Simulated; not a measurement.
## Electronic structure of CH$_{6}$FInOSi in real space

Input file:

```
crystal:
  periodic: [false, false, false]
  atoms:
    - {symbol: F, position_ang: [-2.600637, 0.740091, 1.172039]}
    - {symbol: In, position_ang: [-0.653019, 0.733388, 1.485691]}
    - {symbol: C, position_ang: [0.145645, -1.133954, 0.663638]}
    - {symbol: O, position_ang: [1.059529, -0.897271, -0.397451]}
    - {symbol: Si, position_ang: [0.661502, 0.197051, -1.546690]}
    - {symbol: H, position_ang: [-0.167035, 2.087775, 2.405687]}
    - {symbol: H, position_ang: [0.672632, -1.691884, 1.439348]}
    - {symbol: H, position_ang: [-0.701739, -1.737483, 0.323962]}
    - {symbol: H, position_ang: [1.882041, 0.568528, -2.293266]}
    - {symbol: H, position_ang: [-0.416173, -0.260779, -2.458075]}
    - {symbol: H, position_ang: [0.117243, 1.394538, -0.794891]}
basis:
  gaussian: {orbitals: def2-TZVPP}
hamiltonian: {xc: pbe0, dispersion: d4}
output: {orbitals: {seedname: orbitals}}
```

Launched as:

```sh
dft run in.yaml --threads 4 --pin off --events-out ev --progress --plain --max-ram 10444MiB
```

Geometry: PBE0-D4/def2-TZVP; core potentials replace the inner electrons of In.

These are results of RKS PBE0-D4/def2-TZVPP, not measurements.

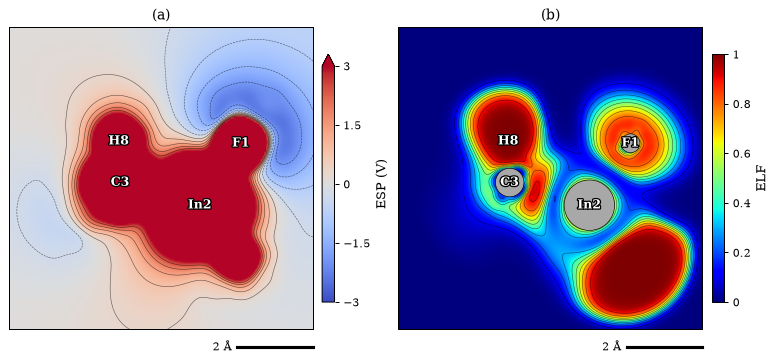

Figure 1. (a) molecular electrostatic potential; (b) electron localisation function on the plane of atoms In2, C3 and H8. Grey discs cover the atomic cores in the ELF map.

What do the fields say about this system?

Answer.
- The section cuts through F, In, C and H sites.
- In–F (1.97 Å): the ELF peaks at about 0.85 in the valence shell of F, 0.6 Å from its nucleus, and drops to about 0.15 between the two atoms.
- C–In (2.19 Å): the ELF peaks at about 0.90 in the valence shell of C, 0.7 Å from its nucleus, and drops to about 0.20 between the two atoms.
- C–H (1.09 Å): the ELF climbs to about 1 towards the hydrogen, as it does in any bond to H: a covalent bond by its length.
- The ELF also peaks beside F1, away from the bonds: lone-pair regions.
- In this plane, outside the dense part of the molecule, the potential is most negative (−2.4 V) near F1.

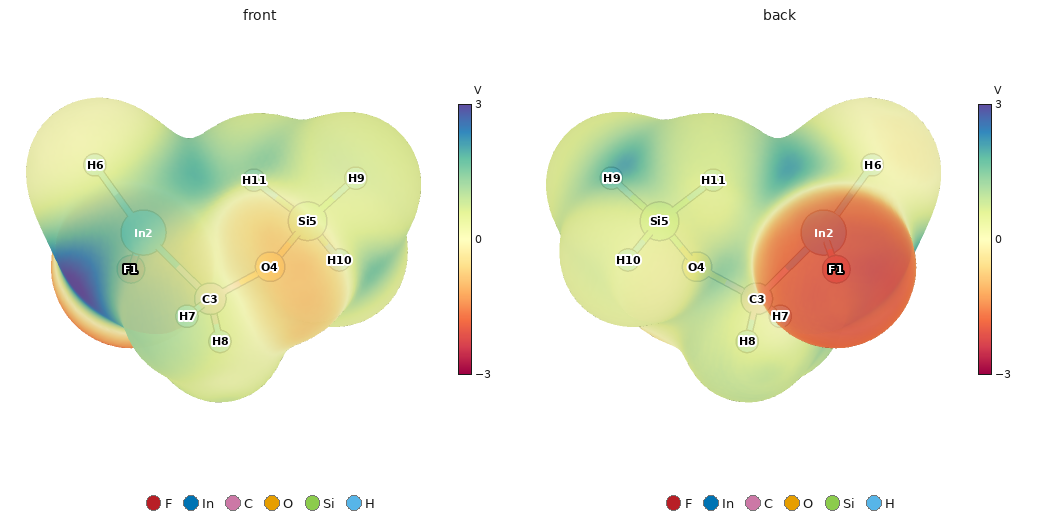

Figure 2. The molecular electrostatic potential painted on the density surface at 0.002 e/bohr³, seen from the front and from behind; the colour scale runs from red (negative) to blue (positive).

Where is the surface potential most negative and most positive?

Answer. The most negative region (about −2.1 V) lies over F1, the most positive (about +2.9 V) over In2.

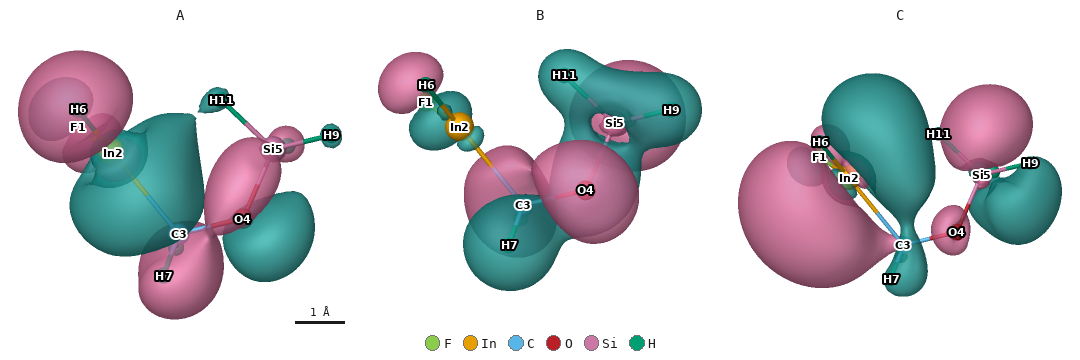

Figure 3. Three frontier orbitals at ±0.06 Å⁻³ᐟ² (teal and pink are the two phases), in no order.

Order the three orbitals by energy and name them.

Answer. B is the HOMO−1 (−9.01 eV). It lies mainly on O4 (about 40 %), C3 (about 15 %), Si5 (about 10 %), H10 (about 10 %) and F1 (about 5 %). A is the HOMO (−7.44 eV). It lies mainly on C3 (about 25 %), O4 (about 25 %), In2 (about 20 %), H6 (about 10 %) and F1 (about 5 %). C is the LUMO (−1.50 eV). By Hirshfeld shares it lies mainly on In2 (about 55 %) and Si5 (about 20 %).

What is the HOMO–LUMO gap?

Answer. 5.94 eV between the orbital energies.

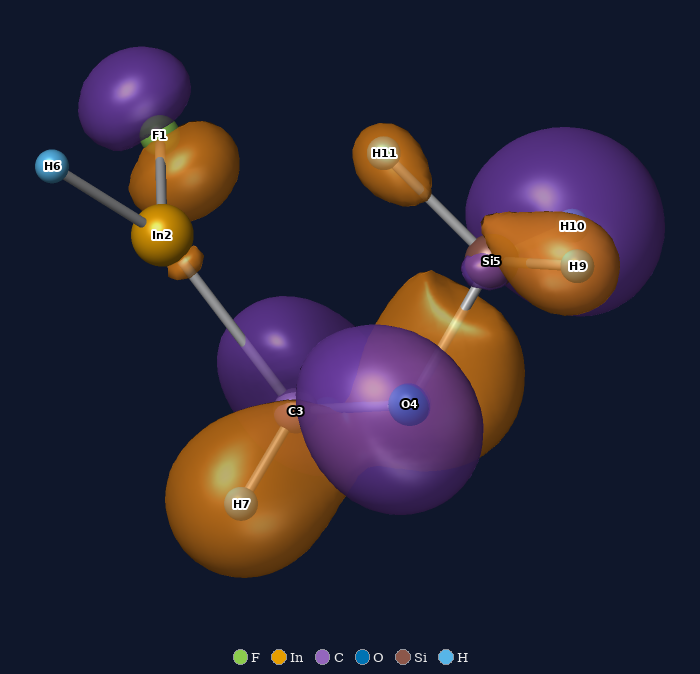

Figure 4. The HOMO−1 at ±0.1 Å⁻³ᐟ² (orange and purple are the two phases), seen at a tilt.

Where does this orbital lie, and at what energy?

Answer. Its weight (Hirshfeld) is mainly on O4 (about 40 %), C3 (about 15 %), Si5 (about 10 %), H10 (about 10 %) and F1 (about 5 %). Its energy is −9.01 eV.

Time and hardware: the PBE0-D4/def2-TZVPP single point behind this (11 atoms in its input) needed 4.1 s (wall time) on 4 threads of Intel Xeon Platinum 8375C. The host was shared, so the time is rough. The program was a development build.
